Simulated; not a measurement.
# Unstable phonons of BAs

BAs, hexagonal, space group P6₃/mmc (No. 194), with a = 3.267 Å and c = 5.435 Å. Frequencies computed with PBE by linear response on a 3 × 3 × 2 mesh of wavevectors (a plane-wave cutoff of 420 eV and 15 × 15 × 8 k-points), at the computed lattice constants.

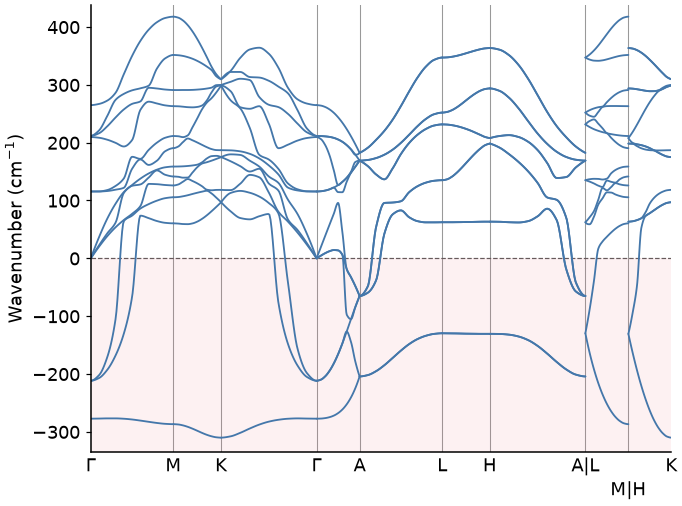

What lies below zero in the plot are imaginary frequencies. Six branches dip below zero; the softest mode has 310i cm⁻¹, at K. A static lattice of this kind isn't a minimum of the energy with PBE: displacing the atoms along the softest mode lowers it. In it B has 100 % of the kinetic energy. Interpolated over the whole Brillouin zone, roughly 12 % of the modes are imaginary.

This is a hypothetical crystal: its structure was drawn up for calculations, not measured.

The run (DFPT phonons, PBE, BAs, 4 atoms, k-mesh 15×15×8, cutoff 420 eV, q-mesh 3×3×2) took 7.5 min on 4 threads of Arm Neoverse V1, shared host.
